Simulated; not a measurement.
# Bands, cutoff and cost in G0W0 for Hf2CO2 (MXene monolayer)

How do accuracy and time trade against each other in G0W0 on Hf2CO2 (MXene monolayer)?

Main program and level: unnamed code; G0W0 on PBEsol, plane waves, PAW.

### 1. Set-up

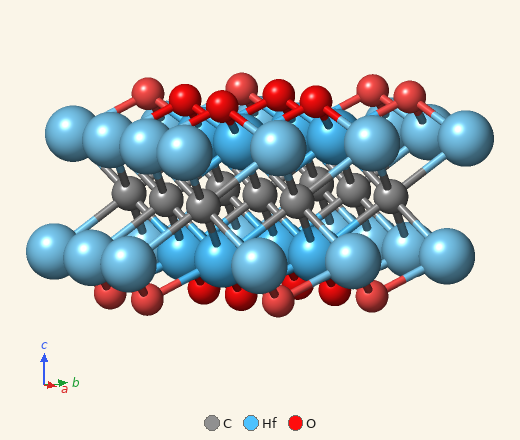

The cell as given, from the side, with the c axis up (carbon grey, hafnium blue, oxygen red). 2×2×1 cells are drawn. Some periodic images of atoms are drawn too.

The cell holds 5 atoms: 1 C, 2 Hf and 2 O. Its edges and angles: a = 3.230 Å, b = 3.230 Å, c = 32.400 Å, α = 90.0°, β = 90.0°, γ = 120.0°. Vacuum lies along c.

The structure was relaxed with PBEsol-D3(BJ). The runs that relaxed it are not among those shown. Spin-orbit coupling is left out unless a step names it. The default PAW set here is soft_2. Its files were made with PBE. The Coulomb interaction is cut off across the vacuum.

### 2. 109 empty bands, screening to 30 eV

Now the one-shot GW correction: screening in the RPA, then the self-energy of the levels asked for.

Input file input.yaml:

```yaml
crystal:
  lattice:
    - [3.2303844149, 0.0, 0.0]
    - [-1.6151922075, 2.7975949673, 0.0]
    - [0.0, 0.0, 32.4]
  atoms:
    - { symbol: C, position: [0.0, 0.0, 0.5] }
    - { symbol: Hf, position: [0.3333333333, 0.6666666667, 0.5421804421] }
    - { symbol: Hf, position: [0.6666666667, 0.3333333333, 0.4578195579] }
    - { symbol: O, position: [0.6666666667, 0.3333333333, 0.5709621578] }
    - { symbol: O, position: [0.3333333333, 0.6666666667, 0.4290378422] }
  periodic: [true, true, false]
kpoints:
  mp_grid: { grid: [6, 6, 1] }
hamiltonian:
  xc: pbesol
scf:
  occupations: { method: fixed }
gw:
  n_empty_bands: 109
  ecut_chi: 30
  qp_bands: [v2, c2]
  qp_kpoints: band_edges
  screening: { model: contour_deformation }
```

On the command line:

```
$ dft run input.yaml --threads 4 --pin off --max-ram 17510MiB --backend cpu --events-out ev --progress --plain --runs-dir out
```

Numbers of over 12 decimals in the logs are rounded to 6 here.

The log of the run:

```text
Engine: dft, aarch64-unknown-linux-gnu
Pseudopotentials: kind: paw
Pseudopotential: C, paw, valence charge 4, recommended cutoff 420 eV (normal), C.paw
Pseudopotential: Hf, paw, valence charge 26, recommended cutoff 420 eV (normal), Hf.paw
Pseudopotential: O, paw, valence charge 6, recommended cutoff 420 eV (normal), O.paw
Functional definition: PBEsol
  exchange = pbesol_x
  correlation = pbesol_c
Crystal: 5 atoms, lattice volume = 292.809 Å³
Basis set: ecut = 420 eV, 5821 PW (Γ)
Bands: 41, of which v1, the nominal top of the filled ones, is band 34 counted from 1 (33 counted from 0)
Symmetry: 12 space group operations
Space group: P-3m1 (ITA 164), of the structure as read, at distance tolerance 6.6e-5 Å
k-points: 7 of 36
Non-local potential: C, projectors of the file, l = 0: 2, l = 1: 2, l = 2: 1
Non-local potential: Hf, projectors of the file, l = 0: 3, l = 1: 2, l = 2: 2, l = 3: 3
Non-local potential: O, projectors of the file, l = 0: 2, l = 1: 2, l = 2: 1
PAW form: soft (Blöchl's): semilocal exchange-correlation on the pseudo side does not see the compensation charge
PAW frozen core: C, regenerated for the run's functional, and the local potential with it (the file was generated under x = pbe(κ = 0.804, μ = 0.219515), c = pbe(β = 0.066725))
PAW frozen core: Hf, regenerated for the run's functional, and the local potential with it (the file was generated under x = pbe(κ = 0.804, μ = 0.219515), c = pbe(β = 0.066725))
PAW frozen core: O, regenerated for the run's functional, and the local potential with it (the file was generated under x = pbe(κ = 0.804, μ = 0.219515), c = pbe(β = 0.066725))
PAW one-centre angular grid: C, 110 points (default); XC on 64 Gauss nodes
PAW one-centre angular grid: Hf, 590 points (default); XC on 64 Gauss nodes
PAW one-centre angular grid: O, 110 points (default); XC on 64 Gauss nodes
Initial density: superposition of atomic densities (neutral atoms: chi_scale 0, normalization atom), corrected by the library's trained network
Initial wavefunctions: pseudopotential atomic-orbital guess
Functional: x = pbesol(κ = 0.804, μ = 0.123457), c = pbesol(β = 0.046)
SCF iter   1: F=—  HF=-32570.928801 eV  |F-HF|=—  |Δ(HF+E_count)|=         —  Δρ=7.53e-3  dr2=1.87e-1  ethr=1.77e-3  ⟨swp⟩=6.1  Hψ=1430  notcnv=0  defer=33
preconditioner: auto → Resta (q_TF=auto, 2.139 Å⁻¹)  ε∞=2.0  [insulator: Δε(μ)=0.887 eV  Ē_g=17.528 eV  n_scr=22 (ndim 8)  ℏωp=17.4 eV  f_vac=0.776  ε∞_Penn≈2.0  vacuum switching on, ρ_ref=2.2e-2 e/Å³]
SCF iter   2: F=—  HF=-32570.911359 eV  |F-HF|=—  |Δ(HF+E_count)|=   1.74e-2  Δρ=5.41e-3  dr2=9.18e-2  ethr=2.75e-4  ⟨swp⟩=3.7  Hψ=698  notcnv=0  defer=34
SCF iter   3: F=—  HF=-32570.893411 eV  |F-HF|=—  |Δ(HF+E_count)|=   1.79e-2  Δρ=8.64e-4  dr2=1.85e-3  ethr=1.35e-4  ⟨swp⟩=3.0  Hψ=523  notcnv=0  defer=34
SCF iter   4: F=—  HF=-32570.893586 eV  |F-HF|=—  |Δ(HF+E_count)|=   1.74e-4  Δρ=4.08e-4  dr2=4.05e-4  ethr=2.72e-6  ⟨swp⟩=3.6  Hψ=662  notcnv=0  defer=34
SCF iter   5: F=—  HF=-32570.893725 eV  |F-HF|=—  |Δ(HF+E_count)|=   1.39e-4  Δρ=9.77e-5  dr2=2.39e-5  ethr=5.95e-7  ⟨swp⟩=2.9  Hψ=548  notcnv=0  defer=34
SCF iter   6: F=—  HF=-32570.893728 eV  |F-HF|=—  |Δ(HF+E_count)|=   3.93e-6  Δρ=2.40e-5  dr2=2.24e-6  ethr=3.52e-8  ⟨swp⟩=4.3  Hψ=784  notcnv=0  defer=33
SCF iter   7: F=—  HF=-32570.893729 eV  |F-HF|=—  |Δ(HF+E_count)|=   1.21e-7  Δρ=9.85e-6  dr2=2.89e-7  ethr=3.30e-9  ⟨swp⟩=3.6  Hψ=720  notcnv=0  defer=33
SCF iter   8: F=-32570.893729 eV  HF=-32570.893729 eV  |F-HF|=4.75e-8  |Δ(HF+E_count)|=   8.73e-8  Δρ=4.56e-6  dr2=7.08e-8  ethr=1.47e-10  ⟨swp⟩=21.6  Hψ=1733  notcnv=0
SCF 1 converged in 8 iterations: F = -32570.893729 eV  dr2 = 7.08e-8
  greatest PAW one-centre occupation: 0.998 electrons in one spin orbital (limit 2), on the Hf atom at site 2 (counted from 0), in its partial waves of l = 0
NSCF: frozen V_eff on 7 k-points
G₀W₀ screening: q 1/7
[... further progress lines ...]
SCF converged after 8 iterations
Free energy (F): -32570.893729 eV
Harris-Foulkes:  -32570.893729 eV  (|F-HF|=4.75e-8)
Internal energy: -32570.893729 eV  (E = F + TS)
E sigma→0 (E₀):  -32570.893729 eV
Fermi energy:    -5.361136 eV
--- Per-component energies (eV) ---
  E_band       = -1458.556074
  E_kinetic    = 1284.758352
  E_local      = -300892.620629  (includes V_loc(G=0)·N_el)
  E_nonlocal   = -2351.480693
  E_hartree    = 149259.562312
  E_xc         = -789.834491
  E_vxc        = -779.608896  (∫ρ·V_xc dr)
  E_paw        = -14014.716273  (= ΣΔE_a)
  E_vpaw       = 2761.326509  (= ΣTr[D̂ρ^β])
  E_aug_tail   = 0.004893  (compensation charges beyond the density's cutoff)
  E_ewald      = 134930.838940
  E_core_change = 2.593859  (= ΣΔE_core)
  E_smearing   = -0.000000  (= −TS)
  E_closure    = -0.000000  (closes the sum)
  Σ components = -32570.893729   (vs F -32570.893729, Δ=0.00e0)
--- Band table (eV; the first three rows and the last of 7) ---
  k-point 0: bands = [... 30 lower, -9.7959, -6.8058, -5.3611, -5.3611, -3.1462, -3.1462, -2.7807, -1.4230 (-1.4230°), ... 3 higher]
  k-point 1: bands = [... 30 lower, -9.3922, -7.1237, -6.4226, -6.1059, -3.6187, -2.2152, -2.1966, -1.2834 (-1.2834°), ... 3 higher]
  k-point 2: bands = [... 30 lower, -9.5017, -8.1697, -6.8696, -6.5722, -4.2192, -1.7537, -1.0941, -0.8018, ... 3 higher]
  k-point 6: bands = [... 30 lower, -9.3599, -7.9362, -7.8874, -7.8874, -2.8027, -1.7475, -1.7475, -0.8033, ... 3 higher]
  ° read free of the cell's end (the report's vacuum.weakly_bound_levels)
--- G₀W₀: contour deformation, 7 samples at zero and on the imaginary axis and 2 off it, 36 q-points, 109 empty bands' worth ---
  eigenvalues of the whole cell's RPA ε∞ on this k-mesh (on a slab, of 1 + 4πα/V) = 1.1657, 3.6673, 3.6673; static W/v taken at q = 0 is 0.479637
  gw.qp_kpoints: band_edges: 6 of 7 stored k-points solved, in 1 pass; an edge of the gap read off the rows below is read off those points alone
    valence top: of the k-points left out ik 5 came nearest to being solved in a further pass, in band 34 (counted from 1, as in the quasiparticle table): it holds the edge there only if its correction is more favourable than any solved in that band by at least 1.783 eV; those differ by 0.352 eV
    conduction bottom: of the k-points left out ik 5 came nearest to being solved in a further pass, in band 35 (counted from 1, as in the quasiparticle table): it holds the edge there only if its correction is more favourable than any solved in that band by at least 0.992 eV; those differ by 0.307 eV
    ik  band        ε_KS         Σx   Σc(E_QP)       V_xc       Z   E_QP_lin       E_QP  E_QP is
     0    33     -5.3611   -20.0102     2.3293   -17.8974  0.7528    -5.1458    -5.1446  root
     0    34     -5.3611   -20.0102     2.3293   -17.8974  0.7528    -5.1458    -5.1446  root
     0    35     -3.1462   -11.7404    -4.0862   -17.1464  0.7605    -1.7460    -1.8264  root
     0    36     -3.1462   -11.7404    -4.0862   -17.1464  0.7605    -1.7460    -1.8264  root
     1    33     -6.4226   -21.7159     3.1536   -18.4828  0.7425    -6.5023    -6.5020  root
     1    34     -6.1059   -19.0246     2.2041   -17.0459  0.7491    -5.8817    -5.8804  root
     1    35     -3.6187   -12.0315    -3.6614   -16.8611  0.7620    -2.3938    -2.4506  root
     1    36     -2.2152   -12.2458    -4.2890   -17.8718  0.7464    -0.7836    -0.8783  root
     2    33     -6.8696   -20.9376     3.1197   -17.8107  0.7385    -6.8768    -6.8768  root
     2    34     -6.5722   -19.2164     2.5272   -16.8762  0.7443    -6.3862    -6.3851  root
     2    35     -4.2192   -12.7792    -3.1202   -16.9549  0.7623    -3.1223    -3.1637  root
     2    36     -1.7537   -11.1547    -4.5951   -17.0704  0.7442    -0.3581    -0.4332  root
     3    33     -6.8954   -21.2280     3.2616   -17.9392  0.7376    -6.9226    -6.9225  root
     3    34     -6.5207   -19.8069     2.7083   -17.2500  0.7441    -6.3699    -6.3693  root
     3    35     -4.4758   -13.0433    -2.9258   -16.9818  0.7624    -3.4271    -3.4630  root
     3    36     -1.8486   -11.2888    -4.5982   -17.1990  0.7399    -0.4671    -0.5366  root
     4    33     -7.1862   -18.6634     2.4720   -16.3603  0.7357    -7.0180    -7.0173  root
     4    34     -6.6561   -21.5352     3.2270   -18.2789  0.7399    -6.6855    -6.6855  root
     4    35     -3.4367   -12.0210    -3.7475   -16.9794  0.7594    -2.1611    -2.2257  root
     4    36     -2.2799   -12.6133    -3.8501   -17.6976  0.7426    -0.9740    -1.0457  root
     6    33     -7.8874   -22.0361     3.7731   -18.1360  0.7195    -8.0150    -8.0144  root
     6    34     -7.8874   -22.0361     3.7731   -18.1360  0.7195    -8.0150    -8.0144  root
     6    35     -2.8027   -12.1835    -4.1779   -17.6425  0.7524    -1.4412    -1.5216  root
     6    36     -1.7475   -10.9076    -4.5648   -16.7636  0.7448    -0.3660    -0.4564  root
```

Elapsed: 25 s, on 4 threads of Arm Neoverse V1, shared host; peak memory 0.85 GiB; 95 s of CPU time.

Reading the cycles: dr2 is the Hartree energy of the density residual (eV), the measure of convergence; HF is the Harris–Foulkes estimate of the energy, which meets the free energy F at convergence.

This step gave:

```yaml
bands_summed: 143
plane_waves_in_the_screening_matrix: 131
q_points_in_the_mesh: 36
g0w0_gap_on_the_mesh: 1.682 eV
k_of_the_valence_top: 0, 0, 0
k_of_the_conduction_bottom: 0, -0.5, 0
starting_gap_on_the_mesh: 0.8854 eV
z_at_the_valence_top: 0.7528
z_at_the_conduction_bottom: 0.7624
least_direct_g0w0_gap_on_the_computed_points: 2.906 eV
```

The gap on the mesh goes from 0.89 eV to 1.68 eV, a correction of +0.80 eV. Between the two edge states, bare exchange in place of the xc potential would open the gap by 6.05 eV, and correlation takes back 5.26 eV.

### 3. 271 empty bands, screening to 55 eV

Another rung: the empty bands reach about as high as the screening cutoff, so the two stay in balance.

Edit input.yaml of step 2 so:

```diff
@@ -18,5 +18,6 @@
   occupations: { method: fixed }
+  convergence: { dr2_threshold: 1.0e-10 }
 gw:
-  n_empty_bands: 109
-  ecut_chi: 30
+  n_empty_bands: 271
+  ecut_chi: 55.0
   qp_bands: [v2, c2]
```

The log of the run:

```text
[...]
Crystal: 5 atoms, lattice volume = 292.809 Å³
Basis set: ecut = 420 eV, 5821 PW (Γ)
Bands: 41, of which v1, the nominal top of the filled ones, is band 34 counted from 1 (33 counted from 0)
[... 1 set-up line as in the run before ...]
[...]
k-points: 7 of 36
[...]
SCF iter   1: F=—  HF=-32570.928801 eV  |F-HF|=—  |Δ(HF+E_count)|=         —  Δρ=7.53e-3  dr2=1.87e-1  ethr=1.77e-3  ⟨swp⟩=6.1  Hψ=1430  notcnv=0  defer=33
[...]
SCF iter  10: F=-32570.893729 eV  HF=-32570.893729 eV  |F-HF|=1.46e-11  |Δ(HF+E_count)|=   2.31e-9  Δρ=1.78e-7  dr2=7.42e-11  ethr=1.00e-12  ⟨swp⟩=20.4  Hψ=2175  notcnv=0
SCF 1 converged in 10 iterations: F = -32570.893729 eV  dr2 = 7.42e-11
[...]
NSCF: frozen V_eff on 7 k-points
G₀W₀ screening: q 1/7
[... further progress lines ...]
SCF converged after 10 iterations
Free energy (F): -32570.893729 eV
[...]
Internal energy: -32570.893729 eV  (E = F + TS)
E sigma→0 (E₀):  -32570.893729 eV
Fermi energy:    -5.360866 eV
[...]
--- Band table (eV; the first three rows and the last of 7) ---
  k-point 0: bands = [... 30 lower, -9.7958, -6.8056, -5.3609, -5.3609, -3.1459, -3.1459, -2.7804, -1.4227 (-1.4227°), ... 3 higher]
  k-point 1: bands = [... 30 lower, -9.3920, -7.1234, -6.4224, -6.1056, -3.6185, -2.2150, -2.1963, -1.2832 (-1.2832°), ... 3 higher]
  k-point 2: bands = [... 30 lower, -9.5015, -8.1695, -6.8694, -6.5719, -4.2190, -1.7535, -1.0938, -0.8015, ... 3 higher]
  k-point 6: bands = [... 30 lower, -9.3598, -7.9360, -7.8872, -7.8872, -2.8025, -1.7473, -1.7473, -0.8031, ... 3 higher]
  ° read free of the cell's end (the report's vacuum.weakly_bound_levels)
[...]
0    33     -5.3609   -20.0101     2.1001   -17.8974  0.7417    -5.3735    -5.3735  root
     0    34     -5.3609   -20.0101     2.1001   -17.8974  0.7417    -5.3735    -5.3735  root
     0    35     -3.1459   -11.7404    -4.3677   -17.1464  0.7545    -2.0635    -2.1076  root
     0    36     -3.1459   -11.7404    -4.3677   -17.1464  0.7545    -2.0635    -2.1076  root
     1    33     -6.4224   -21.7160     3.0413   -18.4828  0.7311    -6.6154    -6.6142  root
     1    34     -6.1056   -19.0245     1.9389   -17.0459  0.7396    -6.1454    -6.1453  root
     1    35     -3.6185   -12.0314    -3.8875   -16.8611  0.7550    -2.6432    -2.6763  root
     1    36     -2.2150   -12.2457    -4.5589   -17.8717  0.7398    -1.0955    -1.1479  root
[...]
6    33     -7.8872   -22.0358     3.6772   -18.1358  0.7083    -8.1126    -8.1100  root
     6    34     -7.8872   -22.0358     3.6772   -18.1358  0.7083    -8.1126    -8.1100  root
     6    35     -2.8025   -12.1834    -4.3951   -17.6424  0.7454    -1.6879    -1.7385  root
     6    36     -1.7473   -10.9075    -4.8421   -16.7635  0.7383    -0.6850    -0.7333  root
```

Run time: 70 s. Hardware: 4 threads; peak memory 1.6 GiB; 4.5 min of CPU time.

This step gave:

```
bands summed                                 : 305
plane waves in the screening matrix          : 225
q-points in the mesh                         : 36
G0W0 gap on the mesh                         : 1.756 eV
k of the valence top                         : 0, 0, 0
k of the conduction bottom                   : 0, -0.5, 0
starting gap on the mesh                     : 0.8853 eV
Z at the valence top                         : 0.7417
Z at the conduction bottom                   : 0.7540
least direct G0W0 gap on the computed points : 3.011 eV
```

Against the run with 6×6×1 mesh, 109 empty bands, screening to 30 eV, the gap moves by +0.07 eV.

### 4. The runs together

Times are wall times on 4 threads of Arm Neoverse V1, shared host, good to a factor of about two.

```tsv
mesh	files	frequency	bands summed	cutoff (eV)	start (eV)	G0W0 (eV)	time	host memory (GiB)
6×6×1	default PAW	contour deformation	143	30	0.885	1.682	25 s	0.85
6×6×1	default PAW	contour deformation	305	55	0.885	1.756	70 s	1.6
```

The parts of the quasiparticle energy at the two band edges (eV; QP = start + Σx + Σc − Vxc):

```tsv
run	edge	start	Σx	Σc	Vxc	Z	QP
143 bands	valence top	-5.36	-20.01	2.33	-17.90	0.75	-5.14
143 bands	conduction bottom	-4.48	-13.04	-2.93	-16.98	0.76	-3.46
305 bands	valence top	-5.36	-20.01	2.10	-17.90	0.74	-5.37
305 bands	conduction bottom	-4.48	-13.04	-3.08	-16.98	0.75	-3.62
```

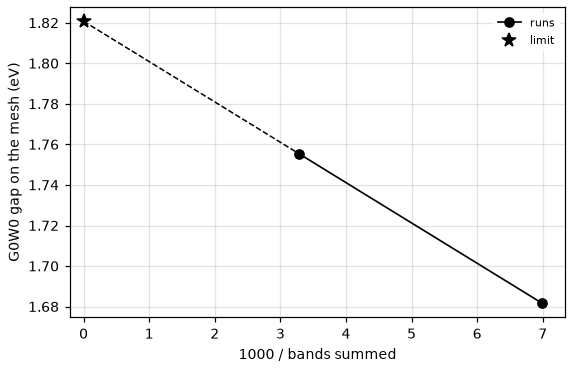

The gap against one over the number of bands; the dashed line carries the two highest rungs to the limit.

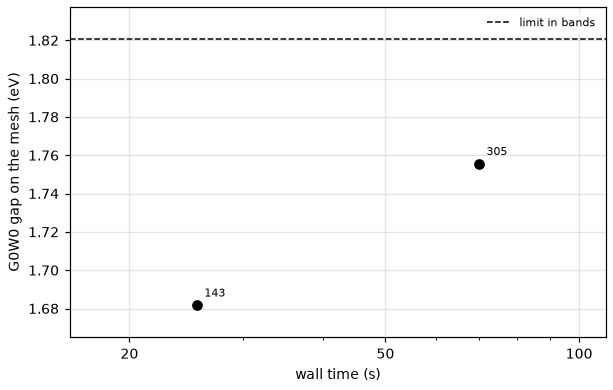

Result against wall time.

### 5. Summary of results

```yaml
143_bands_30_ev: 1.682 eV
305_bands_55_ev: 1.756 eV
estimated_limit_in_bands_and_cutoff: 1.82 eV
mesh_and_start: 6×6×1, PBEsol
```

**Reading.** A line in one over the bands through the two rungs gives 1.82 eV, +0.07 eV from the top rung; with two points alone it is an unchecked estimate. The rungs stand 0.14 eV (143 bands) and 0.07 eV (305 bands) from it. From 143 to 305 bands the gap moves by +0.07 eV while the time grows 2.7-fold. Σc changes by −0.23 eV at the valence top and −0.16 eV at the conduction bottom, so the levels themselves move more than the gap between them. The mesh in the plane is coarse for a sheet; gap and any exciton binding can still move on denser ones. The many-body steps are scalar-relativistic: spin-orbit coupling is not in them.

[Paths, hosts, dates, memory and timing lines, banners, echoed tables and standing remarks are left out of the program output.]

[Logs are printed without paths, hosts, clocks, repeated set-up lines and the standing remarks that a program may print on its own settings, such as how far it seeks lower states.]

[Runs of the session that timed out or met a known fault of the program may be left out.]

[Cells called generated may have been cut or substituted from an entry of the Crystallography Open Database or the Materials Project.]

[Hosts, paths, dates, database ids (printed as entryN), source tags and the programs' standing remarks are cut or masked in the printed files.]
